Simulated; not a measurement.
# Au(100) / 2 × (2 Ag(100), 2 Au(100)) / Au(100): do interface resistances add?, part 2 of 2

Aim: resistance against the number of bilayers, first Au(100) / 2 × (2 Ag(100), 2 Au(100)) / Au(100).

unnamed code; plane-wave DFT, PBE, PAW files; ballistic transport by layer matching (Landauer), zero bias; PAW set soft_1 (the session's first sound run).

So far. Step 2 (With 2 films): The lead's potential steps by 1 meV from period to period, small in itself. The program estimates the junction's conductance to 4.8 % from the k-mesh, 0.4 % from the leads' distance from neutral and 0.1 % from their steps. Step 3 (With 3 films, bilayers 3): The conductance of the junction is 7.5e14 S/m², 2.9 % under the 7.8e14 S/m² of the last finished run, within the error estimates, leads' steps apart, of 4.8 and 5.6 %.

## 4. With 4 films, bilayers 4

The stack now holds 4 films; the k-mesh follows the cell, and the energies span -0.27 to 0.27 eV.

System of this step: Au(100) / 4 × (2 Ag(100), 2 Au(100)) / Au(100). The cell holds 22 atoms: 14 Au and 8 Ag. Cell: a = 2.884 Å, b = 2.884 Å, c = 44.956 Å, α = 90.0°, β = 90.0°, γ = 90.0°. It derives from Au and Ag. Regions: lead, 8 atoms (8 Au); films, 14 atoms (8 Ag and 6 Au). The structure is stacked along c, and the current runs across the ab planes.

The input, input.yaml:

```yaml
crystal:
  lattice:
    - [2.8837582304, 0.0, 0.0]
    - [0.0, 2.8837582304, 0.0]
    - [0.0, 0.0, 44.9563360903]
  atoms:
    - { symbol: Au, position: [0.0, 0.0, 0.02267895] }
    - { symbol: Au, position: [0.5, 0.5, 0.0680368501] }
    - { symbol: Au, position: [0.0, 0.0, 0.1133947502] }
    - { symbol: Au, position: [0.5, 0.5, 0.1587526503] }
    - { symbol: Ag, position: [0.0, 0.0, 0.2042434377] }
    - { symbol: Ag, position: [0.5, 0.5, 0.2498671126] }
    - { symbol: Au, position: [0.0, 0.0, 0.2953579001] }
    - { symbol: Au, position: [0.5, 0.5, 0.3407158001] }
    - { symbol: Ag, position: [0.0, 0.0, 0.3862065876] }
    - { symbol: Ag, position: [0.5, 0.5, 0.4318302625] }
    - { symbol: Au, position: [0.0, 0.0, 0.47732105] }
    - { symbol: Au, position: [0.5, 0.5, 0.52267895] }
    - { symbol: Ag, position: [0.0, 0.0, 0.5681697375] }
    - { symbol: Ag, position: [0.5, 0.5, 0.6137934124] }
    - { symbol: Au, position: [0.0, 0.0, 0.6592841999] }
    - { symbol: Au, position: [0.5, 0.5, 0.7046420999] }
    - { symbol: Ag, position: [0.0, 0.0, 0.7501328874] }
    - { symbol: Ag, position: [0.5, 0.5, 0.7957565623] }
    - { symbol: Au, position: [0.0, 0.0, 0.8412473497] }
    - { symbol: Au, position: [0.5, 0.5, 0.8866052498] }
    - { symbol: Au, position: [0.0, 0.0, 0.9319631499] }
    - { symbol: Au, position: [0.5, 0.5, 0.97732105] }
kpoints:
  mp_grid: { grid: [13, 13, 1] }
hamiltonian:
  xc: pbe
  pseudopotentials: { kind: paw, paw: { folder: soft_1 } }
scf:
  occupations: { method: fermi_dirac, width: 0.1 }
output:
  transmission:
    leads: [[0, 1]]
    kmesh: [26, 26]
    e_range: [-0.27, 0.27]
    de: 0.036
  write_potential: true
  write_density: true
  volumetric_format: npy
```

On the command line:

```
$ dft run input.yaml --threads 4 --pin off --max-ram 8192MiB --backend cpu --events-out ev --progress --plain --runs-dir out
```

Numbers of over 12 decimals in the logs are rounded to 6 here.

What it wrote:

```text
[...]
Crystal: 22 atoms, lattice volume = 373.860 Å³
Basis set: ecut = 420 eV, 7243 PW (Γ)
Bands: 251, of which v1, the nominal top of the filled ones, is band 209 counted from 1 (208 counted from 0)
Symmetry: 16 space group operations
[...]
k-points: 28 of 169
[...]
--- Transmission ---
  basis      : 69 plane waves across, 61 finite elements along
  points     : 105, standing for a mesh of 26 x 26
[...]
filled         : 24.3 meV over the level at which it is neutral
    channels       : 9.423077e-1 a spin
[...]
slowest decay  : 0.0322 /Å at (0.4615, 0.4231)
  junction   : crystal 0 to crystal 0, 0.70 to 43.62 Å
    transmission   : 7.937914e-1 a spin
[...]
resistance     : 2.2296e-4 Ω µm² beyond half of each lead's own
[key lines of the parts left out:]
SCF converged after 16 iterations
Free energy (F): -244842.048641 eV
Fermi energy:    19.477994 eV
```

Wall time 1.7 min (4 threads of Intel Xeon Platinum 8488C (Sapphire Rapids), shared host); peak memory 3 GiB; 6.6 min of CPU time.

This step gave:

```yaml
free_energy: -244842.0486 eV
energy_at_zero_smearing: -244841.9666 eV
fermi_energy: 19.48 eV
step_of_the_lead_s_potential: 0.2 meV
ballistic_conductance_of_the_lead: 8.82e14 S/m²
estimated_errors_of_the_lead_s_conductance: 0, 5, 0.4 % (band edges, k-mesh, distance from neutral)
lead_conductance_per_cell: 0.9466 G₀
conductance_of_the_junction: 7.37e14 S/m²
junction_conductance_per_cell: 0.7910 G₀
estimated_errors_of_the_junction_s_conductance: 0.1, 0, 5.8, 0, 0.3 % (energy step, band edges, k-mesh, leads' steps, distance from neutral)
area_resistance_that_the_stack_adds_contact_term_taken_off_spin_by_spin: 0.2230 fΩ m²
```

Per spin. The transmission, zone mean by energy, zero at the Fermi level:

```csv
energy (eV),"transmission, zone mean"
-0.270,0.752
-0.234,0.757
-0.198,0.759
-0.162,0.768
-0.126,0.773
-0.090,0.778
-0.054,0.785
-0.018,0.791
0.018,0.794
0.054,0.793
0.090,0.798
0.126,0.808
0.162,0.812
0.198,0.813
0.234,0.810
0.270,0.811
```

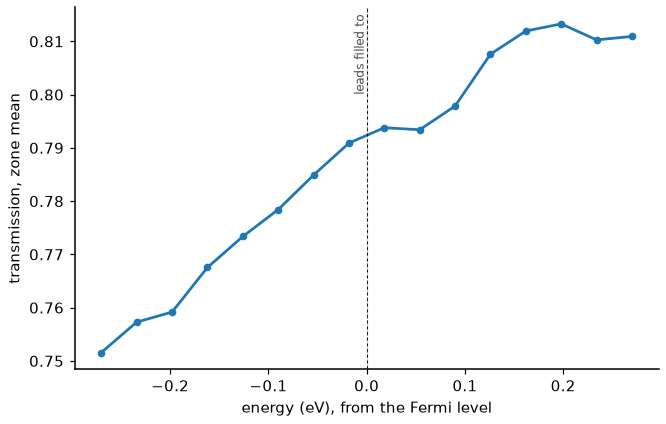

Transmission, zone mean, plotted against energy.

The conductance of the junction is 7.4e14 S/m², 2.3 % under the 7.5e14 S/m² of the last finished run, within the error estimates, leads' steps apart, of 5.6 and 5.8 %.

## 5. With 5 films, bilayers 5

The stack now holds 5 films; the k-mesh follows the cell, and the energies span -0.27 to 0.27 eV.

System of this step: Au(100) / 5 × (2 Ag(100), 2 Au(100)) / Au(100). The cell holds 26 atoms: 16 Au and 10 Ag. Its edges and angles: a = 2.884 Å, b = 2.884 Å, c = 53.137 Å, α = 90.0°, β = 90.0°, γ = 90.0°. It derives from Au and Ag. Regions: lead, 8 atoms (8 Au); films, 18 atoms (10 Ag and 8 Au). The structure is stacked along c, and the current runs across the ab planes.

The input, input.yaml:

```yaml
crystal:
  lattice:
    - [2.8837582304, 0.0, 0.0]
    - [0.0, 2.8837582304, 0.0]
    - [0.0, 0.0, 53.1367326129]
  atoms:
    - { symbol: Au, position: [0.0, 0.0, 0.0191875272] }
    - { symbol: Au, position: [0.5, 0.5, 0.0575625815] }
    - { symbol: Au, position: [0.0, 0.0, 0.0959376358] }
    - { symbol: Au, position: [0.5, 0.5, 0.1343126901] }
    - { symbol: Ag, position: [0.0, 0.0, 0.1728001738] }
    - { symbol: Ag, position: [0.5, 0.5, 0.2114000869] }
    - { symbol: Au, position: [0.0, 0.0, 0.2498875706] }
    - { symbol: Au, position: [0.5, 0.5, 0.2882626249] }
    - { symbol: Ag, position: [0.0, 0.0, 0.3267501086] }
    - { symbol: Ag, position: [0.5, 0.5, 0.3653500217] }
    - { symbol: Au, position: [0.0, 0.0, 0.4038375054] }
    - { symbol: Au, position: [0.5, 0.5, 0.4422125597] }
    - { symbol: Ag, position: [0.0, 0.0, 0.4807000434] }
    - { symbol: Ag, position: [0.5, 0.5, 0.5192999566] }
    - { symbol: Au, position: [0.0, 0.0, 0.5577874403] }
    - { symbol: Au, position: [0.5, 0.5, 0.5961624946] }
    - { symbol: Ag, position: [0.0, 0.0, 0.6346499783] }
    - { symbol: Ag, position: [0.5, 0.5, 0.6732498914] }
    - { symbol: Au, position: [0.0, 0.0, 0.7117373751] }
    - { symbol: Au, position: [0.5, 0.5, 0.7501124294] }
    - { symbol: Ag, position: [0.0, 0.0, 0.7885999131] }
    - { symbol: Ag, position: [0.5, 0.5, 0.8271998262] }
    - { symbol: Au, position: [0.0, 0.0, 0.8656873099] }
    - { symbol: Au, position: [0.5, 0.5, 0.9040623642] }
    - { symbol: Au, position: [0.0, 0.0, 0.9424374185] }
    - { symbol: Au, position: [0.5, 0.5, 0.9808124728] }
kpoints:
  mp_grid: { grid: [13, 13, 1] }
hamiltonian:
  xc: pbe
  pseudopotentials: { kind: paw, paw: { folder: soft_1 } }
scf:
  occupations: { method: fermi_dirac, width: 0.1 }
output:
  transmission:
    leads: [[0, 1]]
    kmesh: [26, 26]
    e_range: [-0.27, 0.27]
    de: 0.036
  write_potential: true
  write_density: true
  volumetric_format: npy
```

What it wrote:

```text
[...]
Crystal: 26 atoms, lattice volume = 441.888 Å³
Basis set: ecut = 420 eV, 8573 PW (Γ)
Bands: 297, of which v1, the nominal top of the filled ones, is band 247 counted from 1 (246 counted from 0)
Symmetry: 16 space group operations
[...]
k-points: 28 of 169
[...]
--- Transmission ---
  basis      : 69 plane waves across, 73 finite elements along
  points     : 105, standing for a mesh of 26 x 26
[...]
filled         : 28.6 meV over the level at which it is neutral
    channels       : 9.423077e-1 a spin
[...]
slowest decay  : 0.0295 /Å at (0.4615, 0.4231)
  junction   : crystal 0 to crystal 0, 0.70 to 51.80 Å
    transmission   : 7.918118e-1 a spin
[...]
resistance     : 2.3246e-4 Ω µm² beyond half of each lead's own
[key lines of the parts left out:]
SCF converged after 16 iterations
Free energy (F): -286325.766093 eV
Fermi energy:    19.406716 eV
```

Elapsed: 2.3 min, on 4 threads; peak memory 4 GiB; 8.7 min of CPU time.

This step gave:

```
free energy                                                                : -286325.7661 eV
energy at zero smearing                                                    : -286325.6621 eV
Fermi energy                                                               : 19.41 eV
step of the lead's potential                                               : 1.7 meV
ballistic conductance of the lead                                          : 8.83e14 S/m²
lead conductance per cell                                                  : 0.9473 G₀
conductance of the junction                                                : 7.32e14 S/m²
junction conductance per cell                                              : 0.7860 G₀
estimated errors of the junction's conductance                             : 0.2, 0, 6.3, 0.4, 0.4 % (energy step, band edges, k-mesh, leads' steps, distance from neutral)
area resistance that the stack adds (contact term taken off, spin by spin) : 0.2325 fΩ m²
```

Per spin. Transmission, zone mean against energy, zero at the Fermi level:

```csv
energy (eV),"transmission, zone mean"
-0.270,0.740
-0.234,0.742
-0.198,0.744
-0.162,0.760
-0.126,0.768
-0.090,0.770
-0.054,0.781
-0.018,0.787
0.018,0.792
0.054,0.784
0.090,0.787
0.126,0.790
0.162,0.785
0.198,0.786
0.234,0.787
0.270,0.814
```

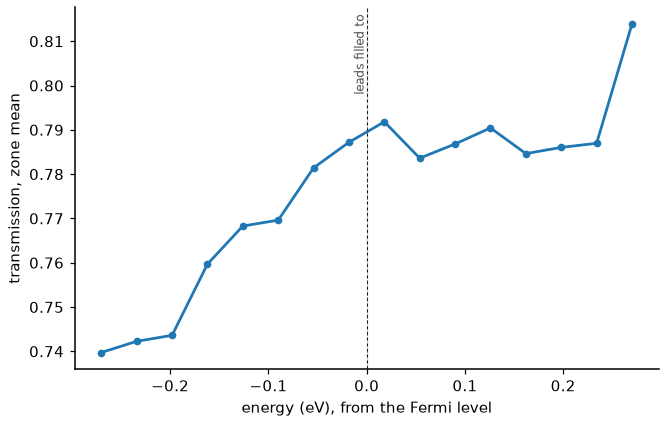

Transmission, zone mean, plotted against energy.

The conductance of the junction is 7.3e14 S/m², 0.63 % under the 7.4e14 S/m² of the last finished run, within the error estimates, leads' steps apart, of 5.8 and 6.3 %.

## 6. All levels side by side

Times are for 4 threads of Intel Xeon Platinum 8488C (Sapphire Rapids), shared host. The runs compared:

```csv
no.,bilayers,"area resistance that the stack adds (contact term taken off, spin by spin) (fΩ m²)",conductance of the junction (S/m²),time,memory (GiB)
1,2,0.1535,7.77e14,2.1 min,1.5
2,3,0.1936,7.54e14,74 s,2.2
3,4,0.2230,7.37e14,1.7 min,3.0
4,5,0.2325,7.32e14,2.3 min,4.0
```

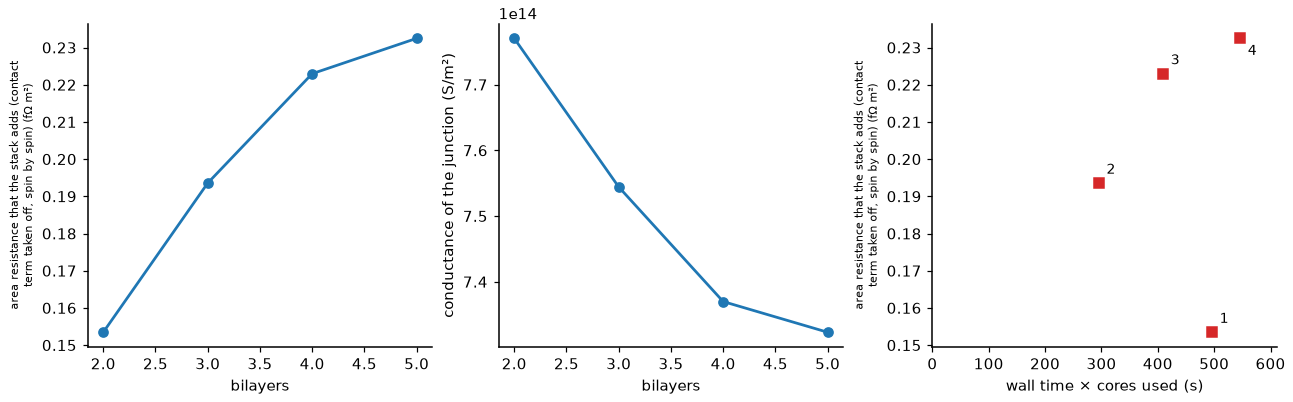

The series as plots; the last panel sets the first result against cost, with the runs numbered as in the table.

## 7. With 3 films

This step: plane-wave DFT, PBE, PAW files; ballistic transport by layer matching (Landauer), zero bias; changed: basis.xc_grid = 2, hamiltonian.pseudopotentials = {"kind": "nc", "accuracy": "standard"}.

System of this step: Au(100) / 3 × (2 Ag(100), 2 Au(100)) / Au(100). The cell holds 18 atoms: 12 Au and 6 Ag. Its edges and angles: a = 2.884 Å, b = 2.884 Å, c = 36.776 Å, α = 90.0°, β = 90.0°, γ = 90.0°. It derives from Au and Ag. Regions: lead, 8 atoms (8 Au); films, 10 atoms (6 Ag and 4 Au). The structure is stacked along c, and the current runs across the ab planes.

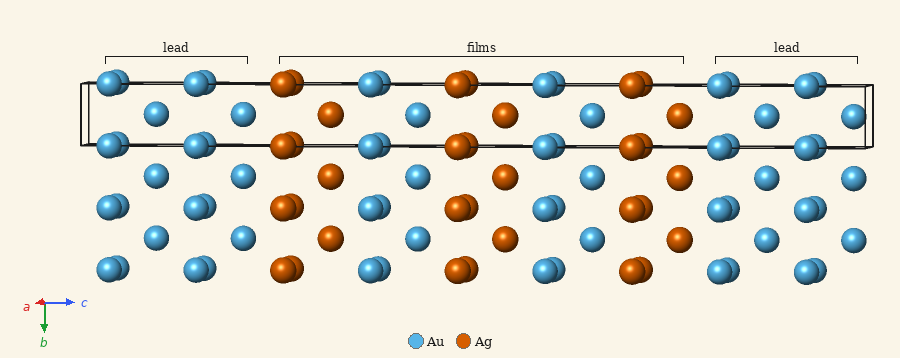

The cell of this step (gold blue, silver orange). 1×3×1 cells are drawn. Some periodic images of atoms are drawn too.

The input, input.yaml:

```yaml
crystal:
  lattice:
    - [2.8837582304, 0.0, 0.0]
    - [0.0, 2.8837582304, 0.0]
    - [0.0, 0.0, 36.7759395677]
  atoms:
    - { symbol: Au, position: [0.0, 0.0, 0.0277236289] }
    - { symbol: Au, position: [0.5, 0.5, 0.0831708866] }
    - { symbol: Au, position: [0.0, 0.0, 0.1386181444] }
    - { symbol: Au, position: [0.5, 0.5, 0.1940654021] }
    - { symbol: Ag, position: [0.0, 0.0, 0.2496751066] }
    - { symbol: Ag, position: [0.5, 0.5, 0.3054472577] }
    - { symbol: Au, position: [0.0, 0.0, 0.3610569622] }
    - { symbol: Au, position: [0.5, 0.5, 0.4165042199] }
    - { symbol: Ag, position: [0.0, 0.0, 0.4721139244] }
    - { symbol: Ag, position: [0.5, 0.5, 0.5278860756] }
    - { symbol: Au, position: [0.0, 0.0, 0.5834957801] }
    - { symbol: Au, position: [0.5, 0.5, 0.6389430378] }
    - { symbol: Ag, position: [0.0, 0.0, 0.6945527423] }
    - { symbol: Ag, position: [0.5, 0.5, 0.7503248934] }
    - { symbol: Au, position: [0.0, 0.0, 0.8059345979] }
    - { symbol: Au, position: [0.5, 0.5, 0.8613818556] }
    - { symbol: Au, position: [0.0, 0.0, 0.9168291134] }
    - { symbol: Au, position: [0.5, 0.5, 0.9722763711] }
kpoints:
  mp_grid: { grid: [13, 13, 1] }
hamiltonian:
  xc: pbe
  pseudopotentials: { kind: nc, accuracy: standard }
scf:
  occupations: { method: fermi_dirac, width: 0.1 }
output:
  transmission:
    leads: [[0, 1]]
    kmesh: [26, 26]
    e_range: [-0.27, 0.27]
    de: 0.036
  write_potential: true
  write_density: true
  volumetric_format: npy
basis:
  xc_grid: 2
```

What it wrote:

```text
[...]
Crystal: 18 atoms, lattice volume = 305.831 Å³
Basis set: ecut = 1115.666836 eV, 25849 PW (Γ), exchange–correlation on 64×64×810 points (8 copies of the dense FFT grid, shifted against one another)
Bands: 206, of which v1, the nominal top of the filled ones, is band 171 counted from 1 (170 counted from 0)
Symmetry: 16 space group operations
[...]
k-points: 28 of 169
[...]
SCF iter   1: F=—  HF=-73739.942625 eV  |F-HF|=—  |Δ(HF+E_count)|=         —  Δρ=1.69e-1  dr2=4.10e2  ethr=3.10e-3  ⟨swp⟩=7.8  Hψ=23510  notcnv=0  defer=402
[...]
SCF iter  16: F=-73702.412104 eV  HF=-73702.412104 eV  |F-HF|=1.88e-8  |Δ(HF+E_count)|=   8.06e-9  Δρ=9.36e-7  dr2=1.97e-8  ethr=2.92e-11  ⟨swp⟩=17.9  Hψ=32685  notcnv=0
SCF 1 converged in 16 iterations: F = -73702.412104 eV  dr2 = 1.97e-8
transmission: 967 of 9660 steps passed
transmission: 1932 of 9660 steps passed
[...]
transmission: 9660 of 9660 steps passed
SCF converged after 16 iterations
Free energy (F): -73702.412104 eV
[...]
Internal energy: -73702.283996 eV  (E = F + TS)
E sigma→0 (E₀):  -73702.348050 eV
Entropy (-TS):   -0.128108 eV (-7.117 meV/atom)
Fermi energy:    19.732575 eV
[...]
--- Band table (eV; the first three rows and the last of 28) ---
  k-point 0: bands = [... 167 lower, 17.5323, 17.5419, 17.5419, 17.6277, 17.6373, 17.6373, 17.9246, 17.9246, ... 31 higher]
  k-point 1: bands = [... 167 lower, 17.4707, 17.5004, 17.5204, 17.5793, 17.7019, 17.7289, 17.7368, 17.9114, ... 31 higher]
  k-point 2: bands = [... 167 lower, 17.4574, 17.5153, 17.5197, 17.6338, 17.7836, 17.8488, 18.4733, 18.4799, ... 31 higher]
  k-point 27: bands = [... 167 lower, 21.6605, 21.6758, 22.0930, 22.4565, 22.8246, 23.0374, 23.0630, 23.8391, ... 31 higher]
--- Transmission ---
  basis      : 193 plane waves across, 92 finite elements along
  points     : 105, standing for a mesh of 26 x 26
[...]
filled         : 33.2 meV over the level at which it is neutral
    channels       : 9.423077e-1 a spin
[...]
slowest decay  : 0.0125 /Å at (0.5000, 0.2308)
  junction   : crystal 0 to crystal 0, 0.00 to 34.74 Å
    transmission   : 8.132323e-1 a spin
[...]
resistance     : 1.9381e-4 Ω µm² beyond half of each lead's own
```

It took 12 min on 4 threads; peak memory 6.6 GiB; 45 min of CPU time.

This step gave:

```
free energy                                                                : -73702.4121 eV
energy at zero smearing                                                    : -73702.3480 eV
Fermi energy                                                               : 19.73 eV
step of the lead's potential                                               : 2.4 meV
estimated errors of the lead's conductance                                 : 0, 5, 0.5 % (band edges, k-mesh, distance from neutral)
lead conductance per cell                                                  : 0.9482 G₀
conductance of the junction                                                : 7.54e14 S/m²
junction conductance per cell                                              : 0.8095 G₀
estimated errors of the junction's conductance                             : 0, 0, 5.6, 0.3, 0.8 % (energy step, band edges, k-mesh, leads' steps, distance from neutral)
area resistance that the stack adds (contact term taken off, spin by spin) : 0.1938 fΩ m²
```

Per spin. Transmission, zone mean against energy, zero at the Fermi level:

```csv
energy (eV),"transmission, zone mean"
-0.270,0.769
-0.234,0.770
-0.198,0.773
-0.162,0.778
-0.126,0.782
-0.090,0.786
-0.054,0.799
-0.018,0.809
0.018,0.813
0.054,0.817
0.090,0.822
0.126,0.828
0.162,0.830
0.198,0.828
0.234,0.825
0.270,0.824
```

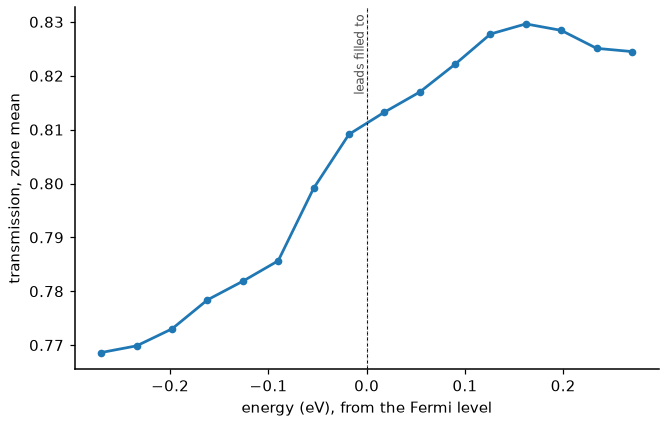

Transmission, zone mean against energy.

The conductance of the junction is unchanged within 0.05 %.

## 8. What came out

| Item | Value |
| --- | --- |
| area resistance, 2 films | 0.153 fΩ m² |
| area resistance, 3 films | 0.194 fΩ m² |
| area resistance, 4 films | 0.223 fΩ m² |
| area resistance, 5 films | 0.232 fΩ m² |

What this shows: The stack adds 0.15 fΩ m² with 2 films and 0.23 fΩ m² with 5. From 3 to 5 films it grows by 20 %, though no single step exceeds the two runs' error estimates together. The last film adds 0.0095 fΩ m², against 0.077 per film at the start: coherent reflections don't add like series resistors. Atoms sit on ideal sites and aren't relaxed. Spin-orbit coupling is left out, which matters for Au.

[Logs are printed without paths, hosts, clocks, repeated set-up lines and the standing remarks that a program may print on its own settings, such as how far it seeks lower states.]

[Hosts, paths, dates, database ids (printed as entryN), source tags and the programs' standing remarks are cut or masked in the printed files.]
